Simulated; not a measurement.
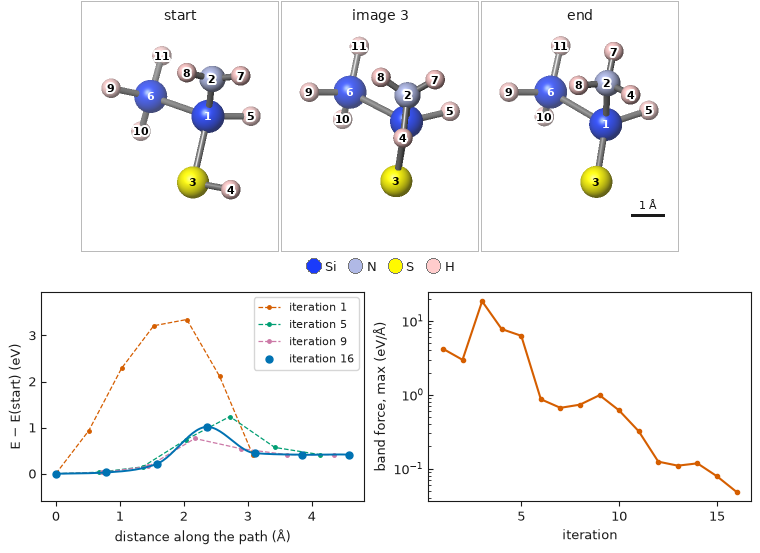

NEB run on Si$_{2}$NH$_{7}$S. Images are numbered from 0 (start) to 6 (end). The plot follows the band through its iterations. A ball-and-stick model, seen from a free direction.

The calculation used RKS PBE0-D4/def2-SVP. Settings: 5 movable images; climbing image.

Judge this run.

The run is converged, with reservations. The band converged in 16 iterations. The largest component of the band force went from 4.2 to 0.048 eV/Å. The climbing image converged on the top of the path. The largest force component is 0.28 eV/Å at the start and 0.25 eV/Å at the end; unless such forces sit on atoms held in place, that end is no minimum, and the barrier measured from it can be far off. The first iteration put the highest image at 3.34 eV. The energy climbs by 1.02 eV to image 3 and then falls by 0.60 eV, so the end point sits at +0.41 eV.

Cost: 2.4 min on 4 threads of Arm Neoverse V1 (shared host).
